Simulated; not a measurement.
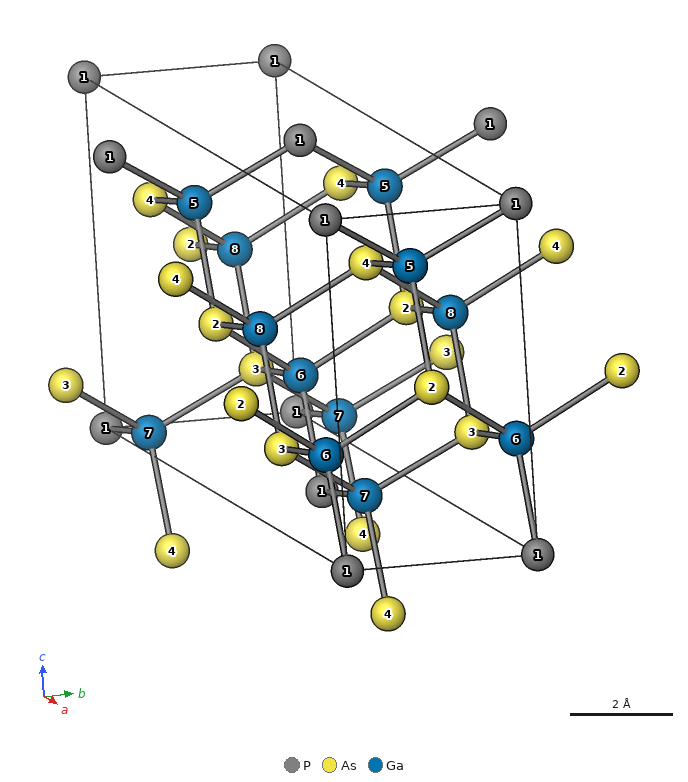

*The structure as given in the input (ball-and-stick view of the cell 2 times as large as that of the calculation, set on its symmetry axes, seen slightly off an axis; bonded neighbours outside the cell are drawn too; atoms are numbered from 1 in the order of the input).*

Geometry relaxation, with input and output: Ga$_{4}$As$_{3}$P (part 1 of 2)

System: Ga$_{4}$As$_{3}$P (Cm, 8 atoms in the cell).
Method: DFT, r2SCAN, plane waves, PAW, no spin polarisation.

The structure was built on a prototype by a generator; it need not be a known phase. The geometry comes from this level: PBE. Figures and captions count atoms from 1; the log counts them from 0 in places.

### Input
```yaml
crystal:
  lattice:
    - [6.662897204, -2.0110628485, -0.0021879407]
    - [6.662897204, 2.0110628485, -0.0021879407]
    - [-1.2136861938, 0.0, 6.8513412692]
  atoms:
    - { symbol: P, position: [-0.0003543498, -0.0003543498, -0.0003700676] }
    - { symbol: As, position: [0.5002188561, 0.5002188561, 0.5002570115] }
    - { symbol: As, position: [0.7492573223, 0.7492573223, 0.246871276] }
    - { symbol: As, position: [0.2508450724, 0.2508450724, 0.753180659] }
    - { symbol: Ga, position: [0.4400452365, 0.4400452365, 0.8209426724] }
    - { symbol: Ga, position: [0.9388108918, 0.9388108918, 0.3052479176] }
    - { symbol: Ga, position: [0.1821032579, 0.1821032579, 0.0613285376] }
    - { symbol: Ga, position: [0.6890737128, 0.6890737128, 0.5625419934] }
kpoints:
  mp_grid: { grid: [6, 6, 4] }
hamiltonian:
  xc: r2scan
scf:
  occupations: { method: fermi_dirac, width: 0.02 }
relax:
  f_tol: 0.005
  cell: {}
```

Machine: 4 threads of Arm Neoverse V2, 24 GiB of memory available, shared host.

Launched with:
```bash
dft run input.yaml --threads 4 --pin off --max-ram 6451MiB --backend cpu --events-out ev --progress --plain --runs-dir out
```

### Log
```
Engine: dft, aarch64-unknown-linux-gnu
Pseudopotentials: kind: paw
Pseudopotential: P, paw, valence charge 5, recommended cutoff 500 eV (meta_gga), P.paw
Pseudopotential: As, paw, valence charge 15, recommended cutoff 500 eV (meta_gga), As.paw
Pseudopotential: Ga, paw, valence charge 13, recommended cutoff 500 eV (meta_gga), Ga.paw
Functional definition: r2SCAN
  parameter k0 = 0.174
  parameter k1 = 0.065
  parameter a1 = 4.9479
  exchange = r2scan_x(k0 = k0, k1 = k1, a1 = a1)
  correlation = r2scan_c
Crystal: 8 atoms, lattice volume = 183.598 Å³
Basis set: ecut = 500 eV, 4717 PW (Γ), exchange–correlation on 216×216×216 points (64 copies of the dense FFT grid, shifted against one another)
Bands: 62, of which v1, the nominal top of the filled ones, is band 51 counted from 1 (50 counted from 0)
Symmetry: 2 space group operations
Space group: Cm (ITA 8), of the structure as read, at distance tolerance 5.7e-5 Å
k-points: 47 of 144 (time reversal used)
Non-local potential: P, projectors of the file, l = 0: 2, l = 1: 2, l = 2: 2
Non-local potential: As, projectors of the file, l = 0: 2, l = 1: 2, l = 2: 3, l = 3: 1
Non-local potential: Ga, projectors of the file, l = 0: 2, l = 1: 2, l = 2: 3, l = 3: 1
PAW form: soft (Blöchl's): semilocal exchange-correlation on the pseudo side does not see the compensation charge
PAW frozen core: P, regenerated for the run's functional (the file was generated under x = pbe(κ = 0.804, μ = 0.2195149727645171), c = pbe(β = 0.06672455060314922))
PAW frozen core: As, regenerated for the run's functional (the file was generated under x = pbe(κ = 0.804, μ = 0.2195149727645171), c = pbe(β = 0.06672455060314922))
PAW frozen core: Ga, regenerated for the run's functional (the file was generated under x = pbe(κ = 0.804, μ = 0.2195149727645171), c = pbe(β = 0.06672455060314922))
PAW one-centre angular grid: P, 302 points (default); XC on 160 Gauss nodes
PAW one-centre angular grid: As, 590 points (default); XC on 160 Gauss nodes
PAW one-centre angular grid: Ga, 590 points (default); XC on 160 Gauss nodes
Initial density: superposition of atomic densities (neutral atoms: chi_scale 0, normalization atom), corrected by the library's trained network
Initial wavefunctions: pseudopotential atomic-orbital guess
Functional: x = r2scan, c = r2scan; τ floored in thin density (d = 2e-4 eV/Å³)
SCF iter   1: F=—  HF=-30517.618462 eV  |F-HF|=—  |Δ(HF+E_count)|=         —  Δρ=8.19e-3  dr2=5.98e-2  dr2_τ=1.71e-2  ethr=1.77e-3  ⟨swp⟩=6.7  Hψ=11356  notcnv=0  defer=3
preconditioner: auto → Resta (q_TF=auto, 2.474 Å⁻¹)  ε∞=3.4  [insulator: Δε(μ)=0.897 eV  Ē_g=15.078 eV  σ=0.020 eV  W_gap=1.00  n_scr=50 (ndim 8)  ℏωp=23.3 eV  f_vac=0.078  D(μ)=0.00/eV (n_scr^D=0)  ε∞_Penn≈3.4]
SCF iter   2: F=—  HF=-30517.643895 eV  |F-HF|=—  |Δ(HF+E_count)|=   2.54e-2  Δρ=2.02e-3  dr2=5.37e-3  dr2_τ=2.50e-4  ethr=5.87e-5  ⟨swp⟩=3.0  Hψ=6332  notcnv=0  defer=241
SCF iter   3: F=—  HF=-30517.642822 eV  |F-HF|=—  |Δ(HF+E_count)|=   1.07e-3  Δρ=1.80e-3  dr2=2.81e-3  dr2_τ=2.58e-5  ethr=5.27e-6  ⟨swp⟩=2.0  Hψ=4633  notcnv=0  defer=147
automatic band count: iteration 3 solves 60 bands in place of 62: the levels show a gap, and the empty bands left out lie too high to hold charge; the band table lists the bands solved (type scf.n_extra_bands for more)
SCF iter   4: F=—  HF=-30517.643244 eV  |F-HF|=—  |Δ(HF+E_count)|=   4.22e-4  Δρ=3.29e-4  dr2=2.24e-4  dr2_τ=3.28e-6  ethr=2.75e-6  ⟨swp⟩=2.8  Hψ=4967  notcnv=0  defer=147
SCF iter   5: F=—  HF=-30517.643210 eV  |F-HF|=—  |Δ(HF+E_count)|=   3.31e-5  Δρ=9.67e-5  dr2=2.11e-5  dr2_τ=4.31e-7  ethr=2.19e-7  ⟨swp⟩=2.0  Hψ=5070  notcnv=0  defer=147
SCF iter   6: F=—  HF=-30517.643204 eV  |F-HF|=—  |Δ(HF+E_count)|=   6.29e-6  Δρ=3.71e-5  dr2=4.30e-6  dr2_τ=9.02e-8  ethr=2.07e-8  ⟨swp⟩=3.0  Hψ=5804  notcnv=0  defer=147
SCF iter   7: F=—  HF=-30517.643206 eV  |F-HF|=—  |Δ(HF+E_count)|=   1.87e-6  Δρ=7.63e-6  dr2=1.60e-7  dr2_τ=2.76e-9  ethr=4.21e-9  ⟨swp⟩=2.7  Hψ=4615  notcnv=0  defer=147
SCF iter   8: F=-30517.643206 eV  HF=-30517.643206 eV  |F-HF|=7.99e-8  |Δ(HF+E_count)|=   7.30e-8  Δρ=4.57e-6  dr2=2.99e-8  dr2_τ=3.96e-10  ethr=9.80e-11  ⟨swp⟩=5.0  Hψ=10720  notcnv=0
SCF 1 converged in 8 iterations: F = -30517.643206 eV  dr2 = 2.99e-8
  greatest PAW one-centre occupation: 0.999 electrons in one spin orbital (limit 2), on the As atom at site 1 (counted from 0), in its partial waves of l = 2
relax step   1: F+E_penalty+E_count = -30517.64320602 eV  Δ(F+E_penalty+E_count) = +0.000e0 eV  max|allowed force component| = 4.550e-2 eV/Å  Δτ_max = 0.0000 Å  P = -2.666 GPa  Ω = 183.598 Å³  (8 SCF iters, dr2 threshold 1.00e-7 eV, accepted)
Crystal: 8 atoms, lattice volume = 177.117 Å³
Basis set: ecut = 500 eV, 4535 PW (Γ), exchange–correlation on 216×216×216 points (64 copies of the dense FFT grid, shifted against one another)
Initial density: handed on by an earlier stage of this run
Initial wavefunctions: those handed on with the density
iter 1 solved again at ethr=5.23e-6 eV; its pass at ethr=3.10e-3 eV (dr2=5.34e-3 eV) is discarded
SCF iter   1: F=—  HF=-30517.660595 eV  |F-HF|=—  |Δ(HF+E_count)|=         —  Δρ=1.58e-3  dr2=5.39e-3  dr2_τ=1.03e-2  ethr=5.23e-6  ⟨swp⟩=2.5  Hψ=13281  notcnv=0
automatic band count: iteration 1 solves 59 bands in place of 62: the levels show a gap, and the empty bands left out lie too high to hold charge; the band table lists the bands solved (type scf.n_extra_bands for more)
preconditioner: auto → Resta (q_TF=auto, 2.489 Å⁻¹)  ε∞=3.7  [insulator: Δε(μ)=1.184 eV  Ē_g=14.510 eV  σ=0.020 eV  W_gap=1.00  n_scr=50 (ndim 8)  ℏωp=23.7 eV  f_vac=0.051  D(μ)=0.00/eV (n_scr^D=0)  ε∞_Penn≈3.7]
SCF iter   2: F=—  HF=-30517.703764 eV  |F-HF|=—  |Δ(HF+E_count)|=   4.32e-2  Δρ=1.16e-3  dr2=2.92e-3  dr2_τ=1.74e-5  ethr=5.23e-6  ⟨swp⟩=3.4  Hψ=5234  notcnv=0  defer=1
SCF iter   3: F=—  HF=-30517.703663 eV  |F-HF|=—  |Δ(HF+E_count)|=   1.02e-4  Δρ=5.34e-4  dr2=6.60e-4  dr2_τ=6.29e-6  ethr=2.87e-6  ⟨swp⟩=2.0  Hψ=3409  notcnv=0
SCF iter   4: F=—  HF=-30517.703723 eV  |F-HF|=—  |Δ(HF+E_count)|=   6.07e-5  Δρ=2.31e-4  dr2=4.47e-5  dr2_τ=1.17e-6  ethr=6.47e-7  ⟨swp⟩=2.0  Hψ=5170  notcnv=0
SCF iter   5: F=—  HF=-30517.703689 eV  |F-HF|=—  |Δ(HF+E_count)|=   3.45e-5  Δρ=8.86e-5  dr2=1.71e-5  dr2_τ=1.52e-7  ethr=4.38e-8  ⟨swp⟩=2.0  Hψ=5170  notcnv=0
SCF iter   6: F=—  HF=-30517.703688 eV  |F-HF|=—  |Δ(HF+E_count)|=   4.49e-7  Δρ=4.64e-5  dr2=3.70e-6  dr2_τ=2.76e-8  ethr=1.68e-8  ⟨swp⟩=2.0  Hψ=4463  notcnv=0
SCF iter   7: F=-30517.703688 eV  HF=-30517.703688 eV  |F-HF|=2.26e-7  |Δ(HF+E_count)|=   1.87e-7  Δρ=1.79e-5  dr2=6.60e-7  dr2_τ=3.53e-9  ethr=7.84e-10  ⟨swp⟩=3.3  Hψ=11065  notcnv=0
SCF 2 converged in 7 iterations: F = -30517.703688 eV  dr2 = 6.60e-7
relax step   2: F+E_penalty+E_count = -30517.70368779 eV  Δ(F+E_penalty+E_count) = -6.048e-2 eV  max|allowed force component| = 5.726e-2 eV/Å  Δτ_max = 0.0096 Å  P = -0.163 GPa  Ω = 177.117 Å³  energy of the carried Pulay correction = +1.585e-3 eV  (7 SCF iters, dr2 threshold 8.00e-7 eV, accepted)
Crystal: 8 atoms, lattice volume = 176.689 Å³
Basis set: ecut = 500 eV, 4487 PW (Γ), exchange–correlation on 216×216×216 points (64 copies of the dense FFT grid, shifted against one another)
iter 1 solved again at ethr=3.34e-7 eV; its pass at ethr=3.10e-3 eV (dr2=3.40e-4 eV) is discarded
SCF iter   1: F=—  HF=-30517.703144 eV  |F-HF|=—  |Δ(HF+E_count)|=         —  Δρ=6.14e-4  dr2=3.31e-4  dr2_τ=6.17e-4  ethr=3.34e-7  ⟨swp⟩=2.4  Hψ=12298  notcnv=0
automatic band count: iteration 1 solves 59 bands in place of 62: the levels show a gap, and the empty bands left out lie too high to hold charge; the band table lists the bands solved (type scf.n_extra_bands for more)
preconditioner: auto → Resta (q_TF=auto, 2.490 Å⁻¹)  ε∞=3.7  [insulator: Δε(μ)=1.250 eV  Ē_g=14.507 eV  σ=0.020 eV  W_gap=1.00  n_scr=50 (ndim 8)  ℏωp=23.7 eV  f_vac=0.059  D(μ)=0.00/eV (n_scr^D=0)  ε∞_Penn≈3.7]
SCF iter   2: F=—  HF=-30517.704374 eV  |F-HF|=—  |Δ(HF+E_count)|=   1.23e-3  Δρ=3.48e-4  dr2=8.92e-5  dr2_τ=1.24e-6  ethr=3.25e-7  ⟨swp⟩=2.2  Hψ=4608  notcnv=0
SCF iter   3: F=—  HF=-30517.704361 eV  |F-HF|=—  |Δ(HF+E_count)|=   1.34e-5  Δρ=1.30e-4  dr2=1.90e-5  dr2_τ=1.42e-7  ethr=8.75e-8  ⟨swp⟩=2.2  Hψ=3487  notcnv=0
SCF iter   4: F=—  HF=-30517.704366 eV  |F-HF|=—  |Δ(HF+E_count)|=   5.01e-6  Δρ=2.82e-5  dr2=1.42e-6  dr2_τ=2.72e-8  ethr=1.86e-8  ⟨swp⟩=2.0  Hψ=4308  notcnv=0
SCF iter   5: F=—  HF=-30517.704366 eV  |F-HF|=—  |Δ(HF+E_count)|=   3.02e-7  Δρ=1.30e-5  dr2=3.21e-7  dr2_τ=5.25e-9  ethr=1.40e-9  ⟨swp⟩=2.0  Hψ=4465  notcnv=0
SCF iter   6: F=-30517.704366 eV  HF=-30517.704366 eV  |F-HF|=1.82e-8  |Δ(HF+E_count)|=   6.37e-8  Δρ=3.57e-6  dr2=2.92e-8  dr2_τ=6.74e-10  ethr=2.01e-10  ⟨swp⟩=5.0  Hψ=9822  notcnv=0
SCF 3 converged in 6 iterations: F = -30517.704366 eV  dr2 = 2.92e-8
relax step   3: F+E_penalty+E_count = -30517.70436566 eV  Δ(F+E_penalty+E_count) = -6.779e-4 eV  max|allowed force component| = 1.017e-2 eV/Å  Δτ_max = 0.0079 Å  P = +0.017 GPa  Ω = 176.689 Å³  energy of the carried Pulay correction = +1.692e-3 eV  (6 SCF iters, dr2 threshold 2.05e-7 eV, accepted)
Crystal: 8 atoms, lattice volume = 176.726 Å³
iter 1 solved again at ethr=1.47e-8 eV; its pass at ethr=3.10e-3 eV (dr2=1.50e-5 eV) is discarded
SCF iter   1: F=—  HF=-30517.704359 eV  |F-HF|=—  |Δ(HF+E_count)|=         —  Δρ=1.25e-4  dr2=1.46e-5  dr2_τ=2.73e-5  ethr=1.47e-8  ⟨swp⟩=3.0  Hψ=10149  notcnv=0
automatic band count: iteration 1 solves 59 bands in place of 62: the levels show a gap, and the empty bands left out lie too high to hold charge; the band table lists the bands solved (type scf.n_extra_bands for more)
preconditioner: auto → Resta (q_TF=auto, 2.489 Å⁻¹)  ε∞=3.7  [insulator: Δε(μ)=1.252 eV  Ē_g=14.505 eV  σ=0.020 eV  W_gap=1.00  n_scr=50 (ndim 8)  ℏωp=23.7 eV  f_vac=0.060  D(μ)=0.00/eV (n_scr^D=0)  ε∞_Penn≈3.7]
SCF iter   2: F=—  HF=-30517.704401 eV  |F-HF|=—  |Δ(HF+E_count)|=   4.21e-5  Δρ=7.18e-5  dr2=3.77e-6  dr2_τ=4.15e-8  ethr=1.43e-8  ⟨swp⟩=2.1  Hψ=4468  notcnv=0
SCF iter   3: F=—  HF=-30517.704382 eV  |F-HF|=—  |Δ(HF+E_count)|=   1.88e-5  Δρ=2.49e-5  dr2=6.84e-7  dr2_τ=4.50e-9  ethr=3.69e-9  ⟨swp⟩=2.2  Hψ=3482  notcnv=0
SCF iter   4: F=—  HF=-30517.704382 eV  |F-HF|=—  |Δ(HF+E_count)|=   1.71e-7  Δρ=4.85e-6  dr2=4.19e-8  dr2_τ=8.26e-10  ethr=6.71e-10  ⟨swp⟩=2.0  Hψ=4164  notcnv=0
SCF iter   5: F=—  HF=-30517.704382 eV  |F-HF|=—  |Δ(HF+E_count)|=   1.38e-8  Δρ=2.19e-6  dr2=9.39e-9  dr2_τ=1.32e-10  ethr=6.34e-12  ⟨swp⟩=5.0  Hψ=10786  notcnv=0
SCF iter   6: F=-30517.704382 eV  HF=-30517.704382 eV  |F-HF|=3.89e-10  |Δ(HF+E_count)|=  5.64e-10  Δρ=6.05e-7  dr2=9.96e-10  dr2_τ=2.20e-11  ethr=6.34e-12  ⟨swp⟩=4.8  Hψ=9631  notcnv=0
SCF 4 converged in 6 iterations: F = -30517.704382 eV  dr2 = 9.96e-10
relax step   4: F+E_penalty+E_count = -30517.70438201 eV  Δ(F+E_penalty+E_count) = -1.635e-5 eV  max|allowed force component| = 1.928e-3 eV/Å  Δτ_max = 0.0017 Å  P = +0.002 GPa  Ω = 176.726 Å³  energy of the carried Pulay correction = +1.682e-3 eV  (6 SCF iters, dr2 threshold 6.47e-9 eV, accepted)
Initial wavefunctions: pseudopotential atomic-orbital guess (no wavefunctions were taken with the density)
iter 1 solved again at ethr=3.17e-7 eV; its pass at ethr=3.10e-3 eV (dr2=3.24e-4 eV) is discarded
```

Cost: the r2SCAN relaxation behind this (8 atoms in its input) took 96 s (wall time) on 4 threads of Arm Neoverse V2. The machine was shared with other jobs. The program was a development build.
